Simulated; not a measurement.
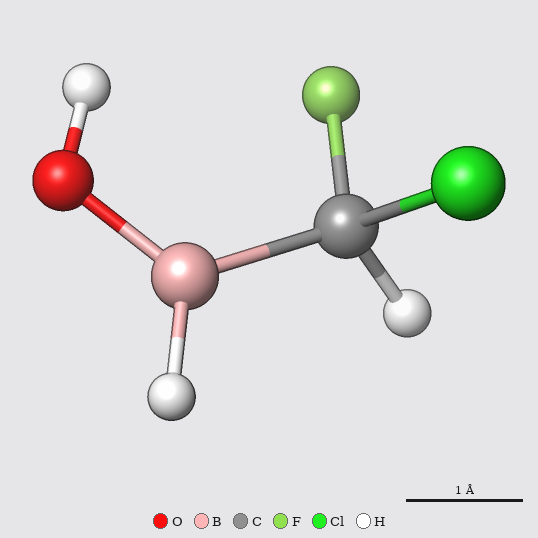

The picture shows the input geometry.

Input file:

```yaml
crystal:
  periodic: [false, false, false]
  atoms:
    - {symbol: O, position_ang: [-0.920467, 0.206011, 1.428410]}
    - {symbol: B, position_ang: [0.256749, 0.193466, 0.789064]}
    - {symbol: C, position_ang: [0.315473, -0.283739, -0.725278]}
    - {symbol: F, position_ang: [-0.879706, -0.834317, -1.125516]}
    - {symbol: Cl, position_ang: [0.613824, 1.204212, -1.667217]}
    - {symbol: H, position_ang: [-1.645531, -0.117720, 0.879977]}
    - {symbol: H, position_ang: [1.240987, 0.555630, 1.356953]}
    - {symbol: H, position_ang: [1.110773, -0.980643, -0.992191]}
basis:
  gaussian: {orbitals: "6-31G*"}
hamiltonian: {xc: {name: revPBE}}
md: {timestep: 2 fs, n_steps: 30, ensemble: nvt_nose_hoover, temperature: 1000, initial_velocities: maxwell_boltzmann, seed: 112}
```

Command:

```sh
dft run in.yaml --threads 2 --pin off --events-out ev --progress --plain --max-ram 4352MiB
```

Result (its end):

```
mean field -19044.12795466 eV, -699.8587937601 hartree, gradient 2.6e-5 eV, S^2 0.000000; 1 other end points of the search recorded, 0 dependent functions left out
the calculation of the forces begins
reference -19044.12798275 eV, -699.8587947924 hartree; 24, 24 occupied and 61, 61 virtual orbitals, 930 factors
md step    30: t =    60.00 fs  T =   591.9 K  F+E_penalty+E_count = -19044.12795466 eV  E_kin = 0.459021 eV  conserved = -19043.74440772 eV  (29 SCF iters)
Total energy: -19044.12798275 eV, -699.8587947924 hartree
Atom 0 at    -0.916491     0.377707     1.375487 Å, force     0.895454     0.021632    -0.168336 eV/Å
Atom 1 at     0.238768     0.000722     0.723053 Å, force    -0.505322     0.252851     1.421965 eV/Å
Atom 2 at     0.397342    -0.309920    -0.806512 Å, force    -0.630459    -1.854088    -0.797883 eV/Å
Atom 3 at    -0.858991    -0.974153    -1.060061 Å, force     0.256648     0.580836    -0.636233 eV/Å
Atom 4 at     0.583104     1.267644    -1.625173 Å, force    -0.189151     0.576424    -0.514823 eV/Å
Atom 5 at    -1.677736     0.594819     0.827628 Å, force    -0.652620    -0.115932    -0.738024 eV/Å
Atom 6 at     1.077251    -0.073984     1.524834 Å, force     1.232430    -0.245562     0.419265 eV/Å
Atom 7 at     1.150865    -1.004963    -1.304138 Å, force    -0.406982     0.783839     1.014069 eV/Å
Dipole moment:    -0.028148    -0.065774    -0.089098 e Å
```

Self-consistency was reached.

Timing: the calculation behind this (8 atoms in its input) took 40 s (wall time) on 2 threads of Arm Neoverse V1. The host was shared with other jobs. The program was a development build.
